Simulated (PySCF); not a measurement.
## GeNH$_{5}$: one change and its effect

System: GeNH$_{5}$.
Method of the first run: TDDFT PBE/def2-SVPD, vertical, gas phase, core orbitals frozen in the response (PySCF 2.14.0).

The geometry comes from this level: PBE0-D3(BJ)/def2-SVP. Text and figures count atoms from 1; the logs count them from 0 in places.

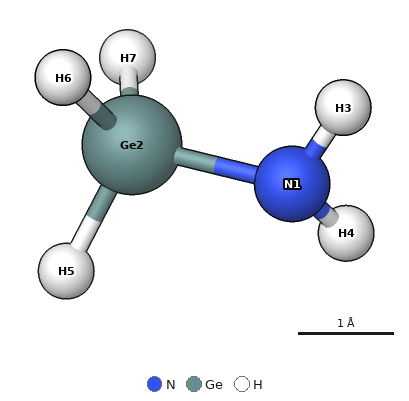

Fig. 1: The structure (ball-and-stick view, seen at a tilt; atoms are numbered from 1 in the order of the input). Sticks mark near contacts.

## Input file, the first run
```
{"job": {"kind": "uv", "xc": "PBE", "basis": "def2-SVPD", "ip": true}, "charge": 0, "multiplicity": 1}
N      0.932905    -0.168766     0.278823
Ge    -0.879281     0.018389     0.039357
H      1.496292     0.433560    -0.315665
H      1.273760    -1.121147     0.178125
H     -1.566253    -0.890404     1.073139
H     -1.214559     1.496162     0.305289
H     -1.398608    -0.359955    -1.371686
```

The first line tells a small driver script what to run in PySCF; the rest is the geometry in Å.

Command:
```bash
OMP_NUM_THREADS=1 python <driver script> task.json out
```

Hardware: 1 CPU thread, shared host.

## Output (the first run)
```
coarse grid: 24896 points
cycle   1  E = -2133.9953111383  dE = -6.232e-01  |g| = 6.799e-01  |ddm| = 2.790e+00
cycle   2  E = -2133.7571152567  dE =  2.382e-01  |g| = 1.235e+00  |ddm| = 1.960e+00
cycle   3  E = -2134.0556923500  dE = -2.986e-01  |g| = 2.170e-01  |ddm| = 1.493e+00
cycle   4  E = -2134.0661727965  dE = -1.048e-02  |g| = 2.765e-02  |ddm| = 2.831e-01
cycle   5  E = -2134.0662801649  dE = -1.074e-04  |g| = 9.724e-03  |ddm| = 4.867e-02
cycle   6  E = -2134.0663128602  dE = -3.270e-05  |g| = 1.195e-03  |ddm| = 1.728e-02
cycle   7  E = -2134.0663133061  dE = -4.459e-07  |g| = 1.803e-04  |ddm| = 2.402e-03
final grid: 50896 points
cycle   8  E = -2134.0662658759  dE = -1.587e-08  |g| = 2.077e-04  |ddm| = 2.274e-03
cycle   9  E = -2134.0662658627  dE =  1.319e-08  |g| = 3.420e-04  |ddm| = 8.148e-04
cycle  10  E = -2134.0662658868  dE = -2.409e-08  |g| = 6.160e-05  |ddm| = 4.915e-04
cycle  11  E = -2134.0662658879  dE = -1.115e-09  |g| = 1.557e-05  |ddm| = 9.081e-05
cycle  12  E = -2134.0662658879  dE = -2.228e-11  |g| = 9.122e-07  |ddm| = 1.374e-05
converged SCF energy = -2134.0662658879

Static polarisability (au): isotropic 43.858, principal 41.841 42.050 47.683

Singlet excitations
state   eV       nm        f      main configurations
  1   5.4707    226.6   0.00892   H->L 0.97
  2   6.0737    204.1   0.04125   H->L+1 0.95
  3   6.6994    185.1   0.00036   H->L+2 1.00
  4   7.0787    175.2   0.02382   H->L+3 0.95
  5   7.2535    170.9   0.01390   H->L+4 0.97
  6   7.6777    161.5   0.02454   H-1->L 0.98
  7   7.8595    157.8   0.05357   H-2->L 0.97
  8   7.9377    156.2   0.00498   H->L+5 0.99
  9   8.2981    149.4   0.08432   H-1->L+1 0.91
 10   8.4254    147.2   0.00674   H->L+6 0.94

Triplet excitations (Tamm-Dancoff, eV): 5.1702 5.7249 6.5474 6.7650
Vertical ionisation energy (delta-SCF) = 9.5585 eV
```

The input of the second run differs as follows (lines with − go, lines with + come):
```diff
-"xc": "PBE"
+"xc": "BHandHLYP"
```

Predict how the results change.

The total energies belong to different methods, so their difference says nothing on which is more stable or more accurate. The HOMO goes from −5.94 to −8.71 eV. The LUMO goes from −0.57 to 0.72 eV. The dipole moment goes from 1.07 to 1.13 D. The lowest excitation goes from 5.47 to 6.50 eV. The strongest computed line goes from 8.30 to 9.30 eV (the strongest in each run, whichever transition that is). The functional changes from PBE to BHandHLYP. Exact exchange removes part of the self-interaction error of semilocal functionals, which pushes filled and empty levels apart. The SCF takes 10 iterations against 12.

## Output (the second run)
```
coarse grid: 24896 points
cycle   1  E = -2134.3722563114  dE = -7.286e-01  |g| = 4.120e-01  |ddm| = 2.688e+00
cycle   2  E = -2134.3700467115  dE =  2.210e-03  |g| = 4.303e-01  |ddm| = 1.143e+00
cycle   3  E = -2134.4026590215  dE = -3.261e-02  |g| = 3.590e-02  |ddm| = 5.359e-01
cycle   4  E = -2134.4029203503  dE = -2.613e-04  |g| = 1.688e-02  |ddm| = 7.597e-02
cycle   5  E = -2134.4029643077  dE = -4.396e-05  |g| = 2.023e-03  |ddm| = 1.577e-02
cycle   6  E = -2134.4029652423  dE = -9.346e-07  |g| = 2.363e-04  |ddm| = 7.003e-03
final grid: 50896 points
cycle   7  E = -2134.4029359748  dE = -2.755e-08  |g| = 1.256e-04  |ddm| = 1.111e-03
cycle   8  E = -2134.4029359770  dE = -2.213e-09  |g| = 1.173e-04  |ddm| = 6.616e-04
cycle   9  E = -2134.4029359798  dE = -2.829e-09  |g| = 1.893e-05  |ddm| = 1.412e-04
cycle  10  E = -2134.4029359800  dE = -1.301e-10  |g| = 6.136e-06  |ddm| = 5.581e-05
converged SCF energy = -2134.4029359800

Static polarisability (au): isotropic 40.848, principal 39.212 39.481 43.852

Singlet excitations
state   eV       nm        f      main configurations
  1   6.5018    190.7   0.02271   H->L 0.83, H->L+1 0.14
  2   7.5317    164.6   0.05544   H->L+1 0.80, H->L 0.14
  3   8.0602    153.8   0.00131   H->L+2 0.94
  4   8.4617    146.5   0.02793   H->L+4 0.60, H->L+3 0.18, H-2->L 0.13
  5   8.5624    144.8   0.05105   H->L+3 0.79, H->L+4 0.14
  6   8.7869    141.1   0.04070   H-1->L 0.77, H-1->L+1 0.09
  7   8.7986    140.9   0.02560   H->L+5 0.76
  8   9.1099    136.1   0.04520   H-2->L 0.70, H->L+4 0.17
  9   9.3001    133.3   0.15004   H-1->L+1 0.86, H-1->L 0.12
 10   9.5790    129.4   0.14083   H-2->L+1 0.80, H-2->L 0.10

Triplet excitations (Tamm-Dancoff, eV): 6.0484 7.0863 7.7593 7.9759
Vertical ionisation energy (delta-SCF) = 9.6449 eV
```

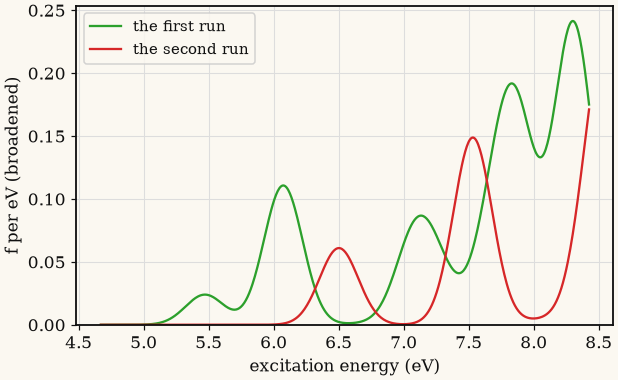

Fig. 2: Absorption of the two runs from their computed states, each broadened by a Gaussian of 0.35 eV full width; the range ends where the shorter list of states ends.

## The two runs side by side

| quantity | the first run | the second run |
| --- | --- | --- |
| outcome | converged | converged |
| total energy (hartree) | −2134.066266 | −2134.402936 |
| HOMO (eV) | −5.94 | −8.71 |
| LUMO (eV) | −0.57 | 0.72 |
| dipole moment (D) | 1.07 | 1.13 |
| lowest excitation (eV) | 5.47 | 6.50 |
| SCF iterations | 12 | 10 |
| strongest computed line (eV) | 8.30 | 9.30 |
| basis functions | 98 | 98 |
| wall time (shared host) | 20 s | 16 s |

For both runs: Spin–orbit coupling is left out, which matters for the heavy atoms.

Hardware used for the timed runs behind this: one thread of Arm Neoverse N1. The machines were shared with other jobs.
